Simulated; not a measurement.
# Simulated STM of Mo2NO2 MXene, 2 layers, AB, part 2 of 3

What would an STM show on Mo2NO2 MXene, 2 layers, AB at several biases?

Plane-wave DFT, PBE-D3(BJ), built-in PAW (the session's first sound run).

So far. Step 2 (Relaxing the slab): The lattice constant a goes from 2.953 to 3.142 Å.

### 3. Band densities for the images

This step: plane-wave DFT, PBE-D3(BJ), built-in PAW; Tersoff-Hamann images.

In the Tersoff-Hamann model the current follows the density of the states between the Fermi level and the bias, at the tip's place. That density is a faint tail, so the mesh is dense, empty bands are added and converged tightly, and narrow windows give the spectrum.

The cell differs from the one that the last finished run ended in (c 55.185 → 28.234 Å).

input.yaml reads:

```yaml
crystal:
  lattice:
    - [3.1421506448, 0.0, 0.0]
    - [-1.5710753224, 2.7211822809, 0.0]
    - [0.0, 0.0, 28.2337950918]
  atoms:
    - { symbol: O, position: [0.3333333333, 0.6666666667, 0.30105765] }
    - { symbol: Mo, position: [0.6666666667, 0.3333333333, 0.3378769999] }
    - { symbol: "N", position: [0.0, 0.0, 0.3748161036] }
    - { symbol: Mo, position: [0.3333333333, 0.6666666667, 0.4117768087] }
    - { symbol: O, position: [0.6666666667, 0.3333333333, 0.4484145733] }
    - { symbol: O, position: [0.6666666667, 0.3333333333, 0.5515854267] }
    - { symbol: Mo, position: [0.0, 0.0, 0.5882231913] }
    - { symbol: "N", position: [0.3333333333, 0.6666666667, 0.6251838964] }
    - { symbol: Mo, position: [0.6666666667, 0.3333333333, 0.6621230001] }
    - { symbol: O, position: [0.0, 0.0, 0.69894235] }
kpoints:
  mp_grid: { grid: [24, 24, 1] }
hamiltonian:
  xc: pbe
  dispersion: d3bj
scf:
  occupations: { method: fermi_dirac, width: 0.05 }
  convergence: { dr2_threshold: 1.0e-09 }
  n_extra_bands: 18
efield:
  axis: 3
  dipole_correction: true
  ramp_position: 0.97
  ramp_width: 0.06
output:
  band_densities:
    - { e_range: [-1.2, 0] }
    - { e_range: [-2.0, 0] }
    - { e_range: [-2.8, 0] }
    - { e_range: [0, 1.2] }
    - { e_range: [0, 2.0] }
    - { e_range: [0, 2.8] }
    - { e_range: [-3.0, -2.8] }
    - { e_range: [-2.8, -2.6] }
    - { e_range: [-2.6, -2.4] }
    - { e_range: [-2.4, -2.2] }
    - { e_range: [-2.2, -2.0] }
    - { e_range: [-2.0, -1.8] }
    - { e_range: [-1.8, -1.6] }
    - { e_range: [-1.6, -1.4] }
    - { e_range: [-1.4, -1.2] }
    - { e_range: [-1.2, -1.0] }
    - { e_range: [-1.0, -0.8] }
    - { e_range: [-0.8, -0.6] }
    - { e_range: [-0.6, -0.4] }
    - { e_range: [-0.4, -0.2] }
    - { e_range: [-0.2, 0.0] }
    - { e_range: [0.0, 0.2] }
    - { e_range: [0.2, 0.4] }
    - { e_range: [0.4, 0.6] }
    - { e_range: [0.6, 0.8] }
    - { e_range: [0.8, 1.0] }
    - { e_range: [1.0, 1.2] }
    - { e_range: [1.2, 1.4] }
    - { e_range: [1.4, 1.6] }
    - { e_range: [1.6, 1.8] }
    - { e_range: [1.8, 2.0] }
    - { e_range: [2.0, 2.2] }
    - { e_range: [2.2, 2.4] }
    - { e_range: [2.4, 2.6] }
    - { e_range: [2.6, 2.8] }
    - { e_range: [2.8, 3.0] }
  band_residual_tolerance: 0.0001
  dos: { projected: true, e_range: [-5, 4] }
  write_potential: true
  write_density: true
  volumetric_format: npy
```

Command:

```console
dft run input.yaml --threads 4 --pin off --max-ram 6144MiB --backend cpu --events-out ev --progress --plain --runs-dir out
```

Numbers of over 12 decimals in the logs are rounded to 6 here.

Output:

```text
[...]
Crystal: 10 atoms, lattice volume = 241.409 Å³
Basis set: ecut = 420 eV, 4679 PW (Γ)
Bands: 63, of which v1, the nominal top of the filled ones, is band 45 counted from 1 (44 counted from 0)
Symmetry: 6 space group operations
k-points: 61 of 576 (time reversal used)
[...]
SCF iter   1: F=—  HF=-22864.972728 eV  |F-HF|=—  |Δ(HF+E_count)|=         —  Δρ=8.54e-3  dr2=1.45e-1  ethr=1.77e-3  p=0.000 e·Å  D=3.55e-14 V/Å  ΔV_dip=-0.00 eV  dr2_dipole=1.64e-7  V_vac-E_F(+/−)=6.12/6.12 eV  ⟨swp⟩=8.7  Hψ=19553  notcnv=0  defer=273
efield: sawtooth ramp at fractional position 0.9700 (set: `efield.ramp_position`, or a place that a band, a saddle search or an elastic batch's reference lends), width 0.0600; the density the first Hamiltonian is built on has a dipole p = 0.000 e·Å; the dipole correction subtracts the counter field D = 3.55e-14 V/Å, which shifts the + side's vacuum level by -0.00 eV against the − side's; the planar-averaged density in the ramp window peaks in size at 2.0e-5 e/Å³
[...]
SCF iter   2: F=—  HF=-22864.961309 eV  |F-HF|=—  |Δ(HF+E_count)|=   1.14e-2  Δρ=4.33e-3  dr2=4.74e-2  ethr=1.61e-4  p=0.000 e·Å  D=1.03e-5 V/Å  ΔV_dip=-0.00 eV  dr2_dipole=1.64e-7  V_vac-E_F(+/−)=6.00/6.00 eV  ⟨swp⟩=3.4  Hψ=8915  notcnv=0  defer=529
[...]
SCF iter   9: F=-22864.952437 eV  HF=-22864.952437 eV  |F-HF|=3.64e-12  |Δ(HF+E_count)|=   5.09e-9  Δρ=1.91e-7  dr2=8.86e-11  ethr=1.11e-12  p=-0.000 e·Å  D=-5.28e-9 V/Å  ΔV_dip=0.00 eV  dr2_dipole=8.05e-15  V_vac-E_F(+/−)=6.11/6.11 eV  ⟨swp⟩=5.0  Hψ=8661  notcnv=0
SCF 1 converged in 9 iterations: F = -22864.952437 eV  dr2 = 8.86e-11
[...]
SCF converged after 9 iterations
Free energy (F): -22864.952437 eV
[...]
Internal energy: -22864.905600 eV  (E = F + TS)
E sigma→0 (E₀):  -22864.929019 eV
Entropy (-TS):   -0.046837 eV (-4.684 meV/atom)
Fermi energy:    3.630484 eV
Dipole field:    D = 0.000000 V/Å  (p = 0.000000 e·Å, saw-weighted, corrected)
Work function:   Φ+ = 6.1065 eV   Φ− = 6.1065 eV
Levels:          The Fermi level and band energies are counted from a zero that moves with the ramp; work functions are not
[...]
--- Band table (eV; the first three rows and the last of 61) ---
  k-point 0: bands = [... 41 lower, 1.1345, 1.1349, 1.1349, 3.2828, 3.3277, 4.3584, 4.3584, 4.3606, ... 14 higher]
  k-point 1: bands = [... 41 lower, 1.3295, 1.3367, 1.3456, 3.2240, 3.2641, 4.3715, 4.3741, 4.4282, ... 14 higher]
  k-point 2: bands = [... 41 lower, 1.6212, 1.6595, 1.6696, 3.1201, 3.1531, 4.4172, 4.4204, 4.5759, ... 14 higher]
  k-point 60: bands = [... 41 lower, 2.7800, 2.7800, 2.8587, 2.9246, 2.9246, 5.1440, 5.1755, 5.1755, ... 14 higher]
--- Band densities, each state counted as filled ---
  window                                       electrons  max residual (eV)  cut levels
  e_range: [-1.2, 0]                            5.694444             4.3e-6           0
  e_range: [-2, 0]                              9.798611             4.3e-6           0
  e_range: [-2.8, 0]                           10.253472             4.3e-6           0
  e_range: [0, 1.2]                             3.597222             4.3e-5           0
  e_range: [0, 2]                              13.611111             4.3e-5           0
  e_range: [0, 2.8]                            17.138889             4.3e-5           0
  e_range: [-3, -2.8]                           0.416667             2.8e-6           0
  e_range: [-2.8, -2.6]                         0.232639             8.7e-7           0
  e_range: [-2.6, -2.4]                         0.013889             1.4e-6           0
  e_range: [-2.4, -2.2]                         0.083333             1.5e-6           0
  e_range: [-2.2, -2]                           0.125000             1.4e-6           0
  e_range: [-2, -1.8]                           1.552083             3.8e-6           0
  e_range: [-1.8, -1.6]                         1.343750             3.6e-6           0
  e_range: [-1.6, -1.4]                         0.666667             3.3e-6           0
  e_range: [-1.4, -1.2]                         0.541667             3.3e-6           0
  e_range: [-1.2, -1]                           0.500000             3.1e-6           0
  e_range: [-1, -0.8]                           0.541667             3.9e-6           0
  e_range: [-0.8, -0.6]                         1.125000             3.9e-6           0
  e_range: [-0.6, -0.4]                         1.270833             3.9e-6           0
  e_range: [-0.4, -0.2]                         1.090278             3.8e-6           0
  e_range: [-0.2, 0]                            1.166667             4.3e-6           0
  e_range: [0, 0.2]                             1.562500             4.3e-5           0
  e_range: [0.2, 0.4]                           0.416667             4.2e-5           0
  e_range: [0.4, 0.6]                           0.000000                  -           0
  e_range: [0.6, 0.8]                           0.159722             3.0e-5           0
  e_range: [0.8, 1]                             0.354167             3.6e-5           0
  e_range: [1, 1.2]                             1.104167             3.5e-5           0
  e_range: [1.2, 1.4]                           3.416667             3.7e-5           0
  e_range: [1.4, 1.6]                           2.690972             2.5e-5           0
  e_range: [1.6, 1.8]                           3.260417             2.7e-5           0
  e_range: [1.8, 2]                             0.645833             2.7e-5           0
  e_range: [2, 2.2]                             0.368056             2.6e-5           0
  e_range: [2.2, 2.4]                           0.145833             3.3e-5           0
  e_range: [2.4, 2.6]                           2.222222             3.2e-5           0
  e_range: [2.6, 2.8]                           0.791667             3.2e-5           0
  e_range: [2.8, 3]                             0.645833             3.8e-5           0
```

Wall time 45 s (4 threads of Arm Neoverse V1, shared host); peak memory 1.3 GiB.

This step gave:

| Property | Result |
| --- | --- |
| energy at zero smearing | -22864.9290 eV |
| work function, upper face | 6.107 eV |
| dipole along the normal | 1.40e-7 e·Å |
| decay constant at -1.2 V | 1.479 Å⁻¹ |
| decay constant at -2 V | 1.518 Å⁻¹ |
| decay constant at -2.8 V | 1.517 Å⁻¹ |
| decay constant at +1.2 V | 1.350 Å⁻¹ |
| decay constant at +2 V | 1.265 Å⁻¹ |
| decay constant at +2.8 V | 1.083 Å⁻¹ |

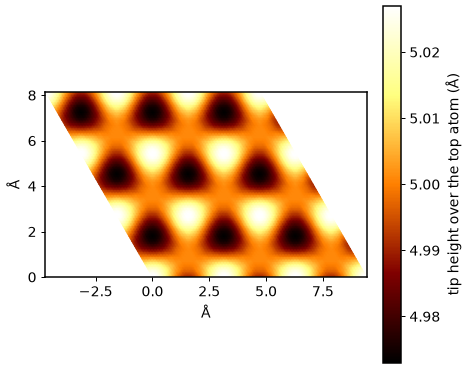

Tip height over the top atom over a1 and a2. Constant current at the density 1.176e-08 e/Å^3, sample bias +1.2 V. The cell is repeated, with its origin at the lower left corner.

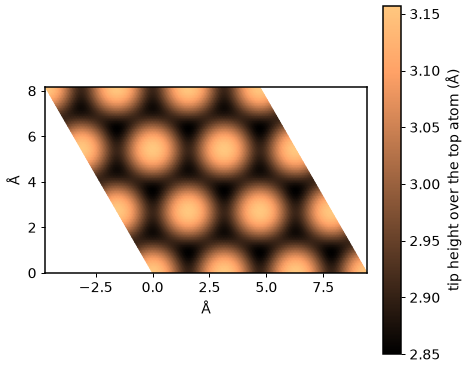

Tip height over the top atom over a1 and a2. Constant current at the density 7.511e-06 e/Å^3, sample bias -1.2 V. The cell is repeated, with its origin at the lower left corner.

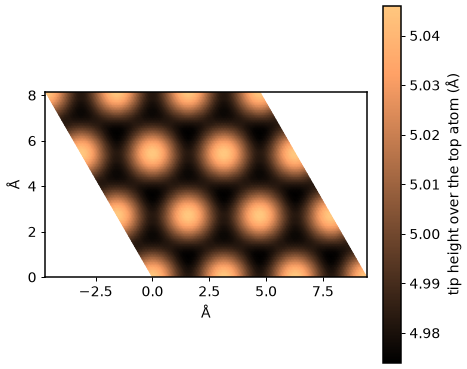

Tip height over the top atom over a1 and a2. Constant current at the density 2.037e-08 e/Å^3, sample bias -1.2 V. The cell is repeated, with its origin at the lower left corner.

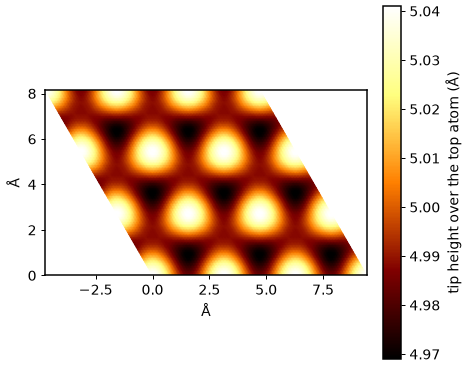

Tip height over the top atom over a1 and a2. Constant current at the density 3.548e-08 e/Å^3, sample bias -2.8 V. The cell is repeated, with its origin at the lower left corner.

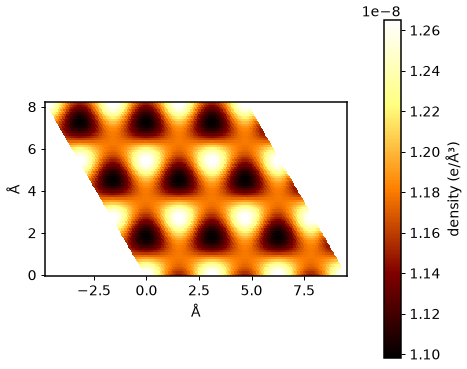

Density over a1 and a2. Constant height 5 Å over the top atom, sample bias +1.2 V. The cell is repeated, with its origin at the lower left corner.

Local density of states 4 A over the top atom against energy, zero at the Fermi level; values in e/(Å³ eV):

| energy (eV) | mean over the cell | over O (atom 10) | over Mo (atom 9) | over N (atom 8) |
| --- | --- | --- | --- | --- |
| -2.90 | 3.9e-7 | 4.4e-7 | 3.6e-7 | 3.6e-7 |
| -2.30 | 1.4e-8 | 1.4e-8 | 1.3e-8 | 1.3e-8 |
| -1.90 | 6.0e-7 | 7.9e-7 | 4.4e-7 | 5.7e-7 |
| -1.30 | 1.9e-7 | 2.2e-7 | 1.7e-7 | 1.8e-7 |
| -0.70 | 4.4e-7 | 6.8e-7 | 3.0e-7 | 3.5e-7 |
| -0.30 | 2.4e-7 | 3.0e-7 | 2.1e-7 | 2.0e-7 |
| -0.10 | 2.5e-7 | 2.7e-7 | 2.6e-7 | 2.1e-7 |
| 0.30 | 1.3e-7 | 1.7e-7 | 1.2e-7 | 1.0e-7 |
| 0.70 | 5.4e-9 | 5.8e-9 | 5.1e-9 | 5.2e-9 |
| 1.30 | 6.8e-7 | 6.9e-7 | 7.7e-7 | 5.9e-7 |
| 1.90 | 1.2e-7 | 9.5e-8 | 1.7e-7 | 8.8e-8 |
| 2.30 | 3.6e-6 | 3.6e-6 | 3.7e-6 | 3.6e-6 |
| 2.90 | 4.8e-6 | 4.9e-6 | 4.7e-6 | 4.8e-6 |

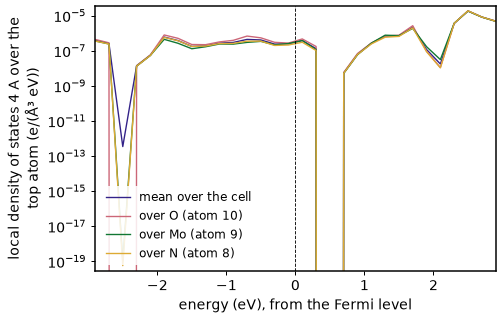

Local density of states 4 A over the top atom against energy.

States from -1.2 to 0 eV. Table of planar mean of the window's density by height over the top atom:

| height over the top atom (Å) | planar mean of the window's density (e/Å³) |
| --- | --- |
| 1.50 | 7.2e-4 |
| 1.75 | 3.3e-4 |
| 2.00 | 1.5e-4 |
| 2.25 | 7.2e-5 |
| 2.50 | 3.4e-5 |
| 2.75 | 1.6e-5 |
| 3.00 | 7.5e-6 |
| 3.25 | 3.5e-6 |
| 3.50 | 1.7e-6 |
| 3.75 | 8.0e-7 |
| 4.00 | 3.8e-7 |
| 4.25 | 1.8e-7 |
| 4.50 | 8.7e-8 |
| 4.75 | 4.2e-8 |
| 5.00 | 2.0e-8 |
| 5.25 | 9.9e-9 |
| 5.50 | 4.8e-9 |
| 5.75 | 2.4e-9 |
| 6.00 | 1.2e-9 |
| 6.25 | 5.7e-10 |
| 6.50 | 2.8e-10 |
| 6.75 | 1.4e-10 |
| 7.00 | 6.8e-11 |

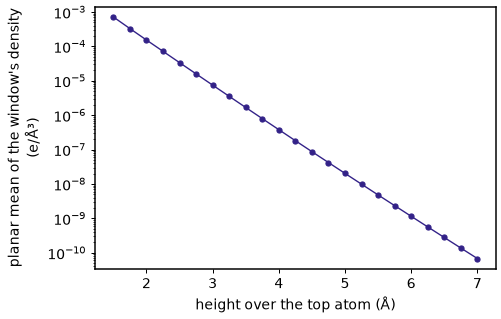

Planar mean of the window's density, plotted against height over the top atom.

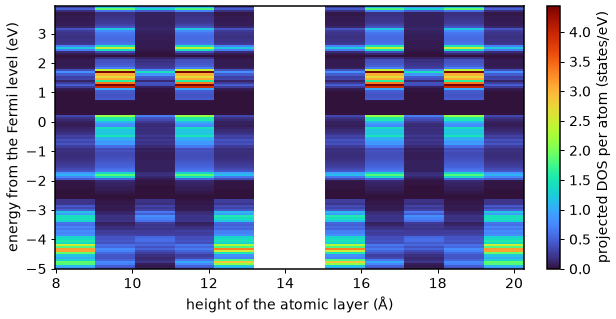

Projected DOS per atom over height of the atomic layer and energy from the Fermi level. Layers: O Mo N Mo O O Mo N Mo O from below.

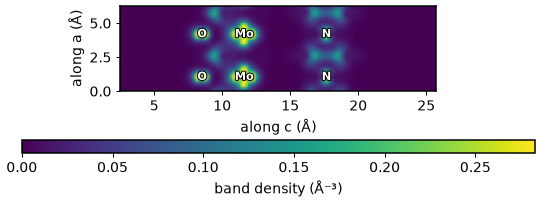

Band density in the ca plane at fractional y = 0.667, with atoms of O and Mo and N within 0.2 Å of it. The far vacuum is left out of the map.

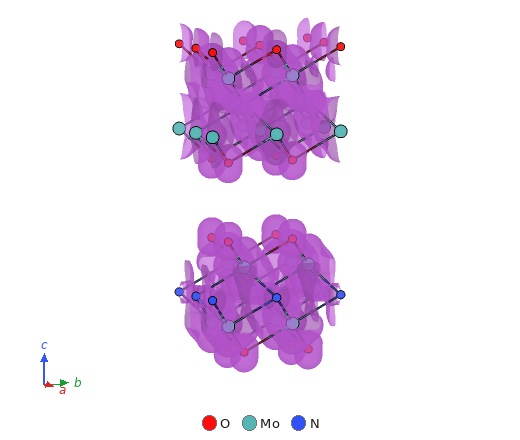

Surface of band density = 0.067 Å⁻³, which holds about 70 % of the integral of its size. 2×2×1 cells are drawn. Bonds to atoms that aren't drawn are left out.

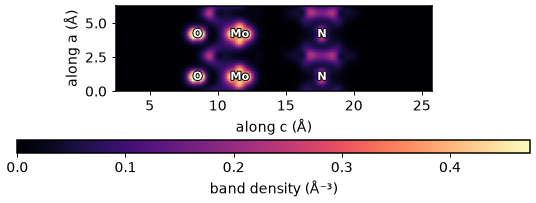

Band density in the ca plane at fractional y = 0.667, with atoms of O and Mo and N within 0.2 Å of it. The far vacuum is left out of the map.

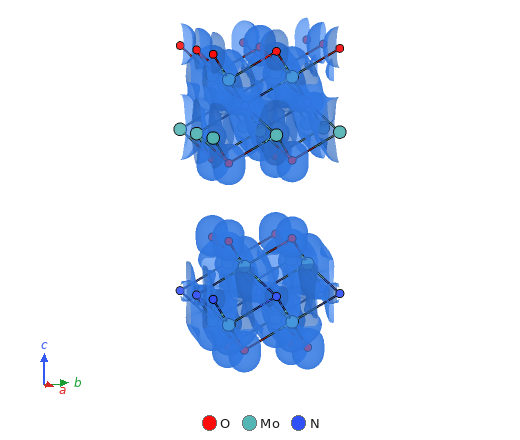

Surface of band density = 0.11 Å⁻³, which holds about 70 % of the integral of its size. 2×2×1 cells are drawn. Bonds to atoms that aren't drawn are left out.

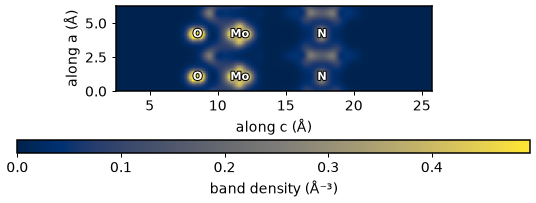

Band density in the ca plane at fractional y = 0.667, with atoms of O and Mo and N within 0.2 Å of it. The far vacuum is left out of the map.

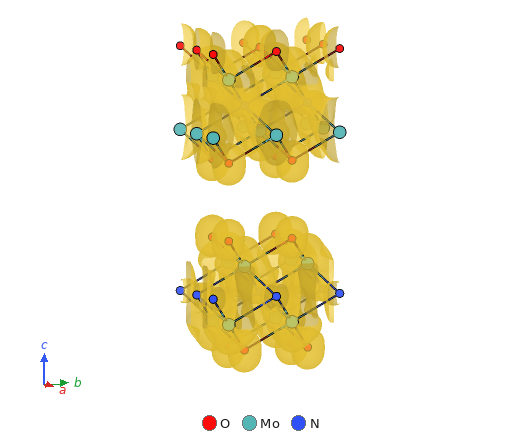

Surface of band density = 0.11 Å⁻³, which holds about 70 % of the integral of its size. 2×2×1 cells are drawn. Bonds to atoms that aren't drawn are left out.

By hand: a state at energy E under a flat barrier decays with κ = 0.512 √(barrier in eV) Å⁻¹. For the window at +1.2 V the mean barrier is 6.11 − (+0.60) = 5.51 eV, so κ = 1.20 Å⁻¹ for states at the zone centre; the fit gives 1.35 Å⁻¹. It is larger, as for states with momentum along the surface, which decay faster.

Over the biases and setpoints the corrugation runs from 0.0090 to 0.32 Å.

### 4. Another functional: hamiltonian.xc = "lda"

This step: plane-wave DFT, LDA, built-in PAW; Tersoff-Hamann images, but for the change named below.

The geometry is kept and the functional is LDA; other changes against the main runs: but for the change named below files and no dispersion term, which doesn't act on the electrons.

input.yaml, the sections that differ from step 3:

```yaml
hamiltonian:
  xc: lda
output:
  band_densities: [{ e_range: [-2.0, 0] }, { e_range: [0, 2.0] }]
  write_potential: true
  write_density: true
  volumetric_format: npy
# crystal, kpoints, scf, efield: as in step 3
```

Output:

```text
[...]
Crystal: 10 atoms, lattice volume = 241.409 Å³
Basis set: ecut = 420 eV, 4679 PW (Γ)
Bands: 63, of which v1, the nominal top of the filled ones, is band 45 counted from 1 (44 counted from 0)
Symmetry: 6 space group operations
k-points: 61 of 576 (time reversal used)
[...]
SCF iter   1: F=—  HF=-22341.704368 eV  |F-HF|=—  |Δ(HF+E_count)|=         —  Δρ=9.54e-3  dr2=1.85e-1  ethr=1.77e-3  p=0.000 e·Å  D=3.55e-14 V/Å  ΔV_dip=-0.00 eV  dr2_dipole=2.19e-6  V_vac-E_F(+/−)=6.40/6.40 eV  ⟨swp⟩=9.0  Hψ=19978  notcnv=0  defer=264
[...]
SCF iter  10: F=-22341.672146 eV  HF=-22341.672146 eV  |F-HF|=1.31e-10  |Δ(HF+E_count)|=  5.02e-10  Δρ=1.47e-7  dr2=4.21e-11  ethr=1.11e-12  p=0.000 e·Å  D=6.76e-10 V/Å  ΔV_dip=-0.00 eV  dr2_dipole=3.92e-14  V_vac-E_F(+/−)=6.47/6.47 eV  ⟨swp⟩=2.0  Hψ=6843  notcnv=0
SCF 1 converged in 10 iterations: F = -22341.672146 eV  dr2 = 4.21e-11
[...]
SCF converged after 10 iterations
Free energy (F): -22341.672146 eV
[...]
Internal energy: -22341.625653 eV  (E = F + TS)
E sigma→0 (E₀):  -22341.648900 eV
Entropy (-TS):   -0.046493 eV (-4.649 meV/atom)
Fermi energy:    3.284768 eV
Dipole field:    D = 0.000000 V/Å  (p = 0.000000 e·Å, saw-weighted, corrected)
Work function:   Φ+ = 6.4672 eV   Φ− = 6.4672 eV
[...]
--- Band table (eV; the first three rows and the last of 61) ---
  k-point 0: bands = [... 41 lower, 0.7759, 0.7762, 0.7762, 2.9498, 2.9970, 4.0057, 4.0057, 4.0083, ... 14 higher]
  k-point 1: bands = [... 41 lower, 0.9733, 0.9808, 0.9896, 2.8875, 2.9293, 4.0186, 4.0216, 4.0778, ... 14 higher]
  k-point 2: bands = [... 41 lower, 1.2684, 1.3060, 1.3163, 2.7767, 2.8107, 4.0640, 4.0676, 4.2282, ... 14 higher]
  k-point 60: bands = [... 41 lower, 2.4271, 2.4271, 2.5067, 2.5785, 2.5785, 4.8003, 4.8344, 4.8344, ... 14 higher]
--- Band densities, each state counted as filled ---
  window                                       electrons  max residual (eV)  cut levels
  e_range: [-2, 0]                              9.798611             4.3e-6           0
  e_range: [0, 2]                              13.611111             3.1e-4           0
```

Run time: 41 s. Hardware: 4 threads; peak memory 1.3 GiB; 2.7 min of CPU time.

Numbers from this step:

| Quantity | Value |
| --- | --- |
| energy at zero smearing | -22341.6489 eV |
| work function, upper face | 6.467 eV |
| dipole along the normal | 3.24e-7 e·Å |
| decay constant at -2 V | 1.556 Å⁻¹ |
| decay constant at +2 V | 1.322 Å⁻¹ |

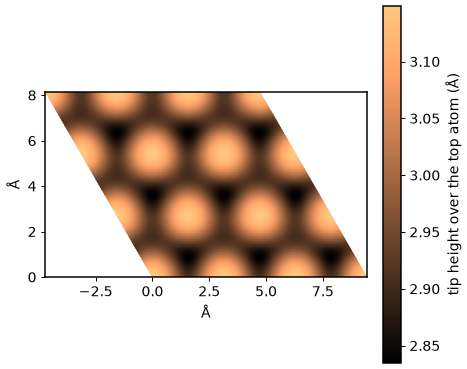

Tip height over the top atom over a1 and a2. Constant current at the density 1.217e-05 e/Å^3, sample bias -2 V. The cell is repeated, with its origin at the lower left corner.

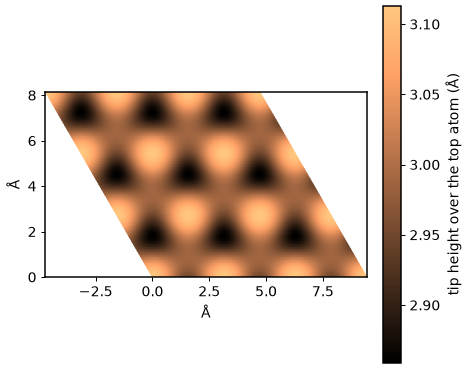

Tip height over the top atom over a1 and a2. Constant current at the density 9.834e-06 e/Å^3, sample bias +2 V. The cell is repeated, with its origin at the lower left corner.

The work function comes to 6.47 eV, +0.36 eV from the first level.

[end of part 2 of 3]

[Logs are printed without paths, hosts, clocks, repeated set-up lines and the standing remarks that a program may print on its own settings, such as how far it seeks lower states.]

[Hosts, paths, dates, database ids (printed as entryN), source tags and the programs' standing remarks are cut or masked in the printed files.]
